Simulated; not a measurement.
SiH₄···H₂O

Input file:

```
crystal:
  periodic: [false, false, false]
  atoms:
    - { symbol: Si, position_ang: [-0.489, 0.4974, -0.3811] }
    - { symbol: O, position_ang: [0.6955, -1.0715, 0.2387] }
    - { symbol: H, position_ang: [-0.8691, -0.2377, -1.6001] }
    - { symbol: H, position_ang: [-1.7266, 0.6338, 0.372] }
    - { symbol: H, position_ang: [0.2149, 1.6743, -0.873] }
    - { symbol: H, position_ang: [0.8804, -0.2219, 1.185] }
    - { symbol: H, position_ang: [0.4638, 0.663, 1.2283] }
    - { symbol: H, position_ang: [0.8302, -1.9373, -0.1699] }
basis:
  gaussian: { orbitals: def2-TZVP }
hamiltonian:
  xc: pbe
  dispersion: d4
relax:
  f_tol: 0.15
  max_steps: 25
  restrain:
    - { distance: [0, 6], at: 1.42, k: 30.0 }
    - { distance: [5, 1], at: 0.97, k: 30.0 }
    - { distance: [0, 1], at: 3.07, k: 30.0 }
    - { distance: [5, 6], at: 1.92, k: 30.0 }
output:
  orbitals: {}
```

Command:

```sh
dft run input.yaml --threads 2 --pin off --max-ram 3072MiB --backend cpu --events-out ev --progress --plain --runs-dir out
```

The fields are those of the run's last geometry, not of the input's.

Not at a stationary point (largest force 0.9 eV/Å).

These are results of RKS PBE-D4/def2-TZVP, not measurements.

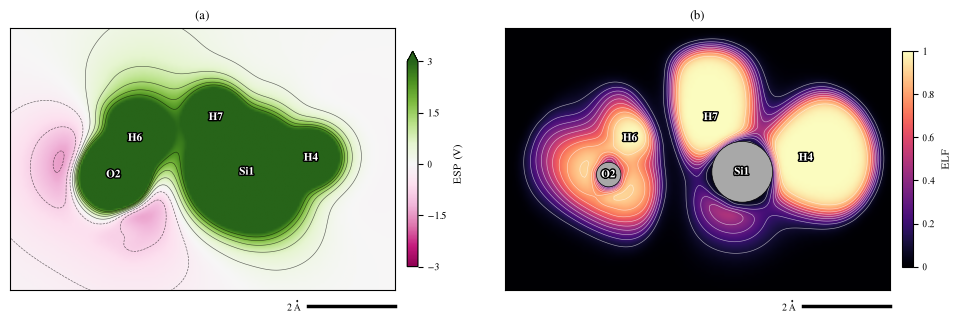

Figure 1. (a) electrostatic potential; (b) electron localisation function on the plane of atoms H4, Si1 and H7. Grey discs cover the atomic cores in the ELF map.

### Read the bonding off the picture.

- The plane passes through Si, O and H nuclei.
- Si1···H6 (2.70 Å): the ELF dips to about 0.05 between them.
- O–H (0.97 Å): the ELF climbs to about 1 towards the hydrogen, as it does in any bond to H; a covalent bond by its length.
- Si–H (1.45 Å): the ELF climbs to about 1 towards the hydrogen.
- The ELF also peaks beside O2, away from the bonds: lone-pair regions.
- Outside the dense part of the complex the potential is most negative (−1.4 V) near O2.

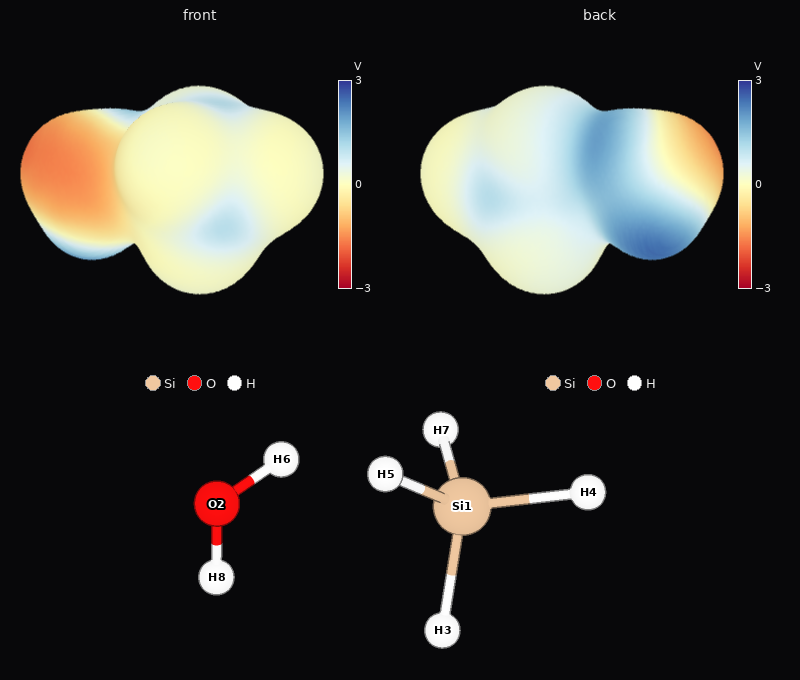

Figure 2. The molecular electrostatic potential painted on the density surface at 0.002 e/bohr³, seen from the front and from behind; the colour scale runs from red (negative) to blue (positive). The bare structure is drawn below in the same view.

### Describe the electrostatic potential map.

The most negative region (about −1.6 V) lies over O2, the most positive (about +2.4 V) over H8. O2 is a likely acceptor of a hydrogen bond.

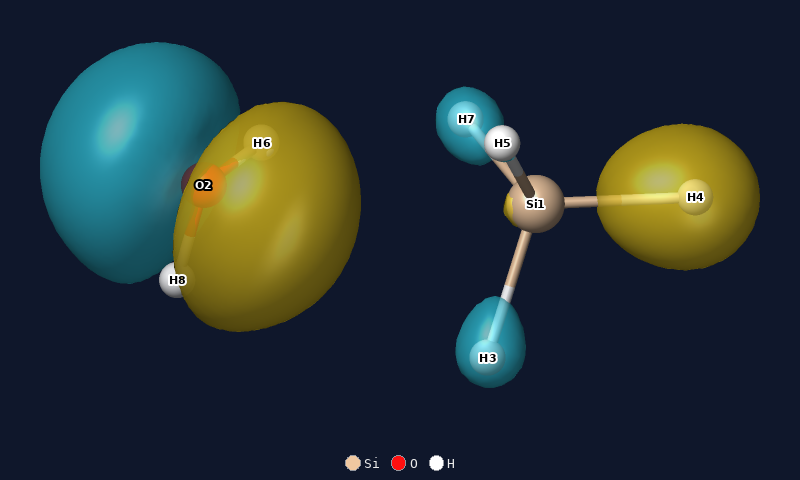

Figure 3. The HOMO at ±0.1 Å⁻³ᐟ² (yellow and cyan are the two phases), seen at a tilt.

### What is the character of this orbital?

It lies mainly on O2 (about 80 %); largely a lone pair of O2. Its energy is −7.12 eV.

Run time: the PBE-D4/def2-TZVP relaxation behind this (8 atoms in its input) took 21 s (wall time) on 2 threads of Intel Xeon 6975P-C (Granite Rapids), with a peak memory of 0.16 GiB. The host was shared, so the time is rough. The program was a development build.
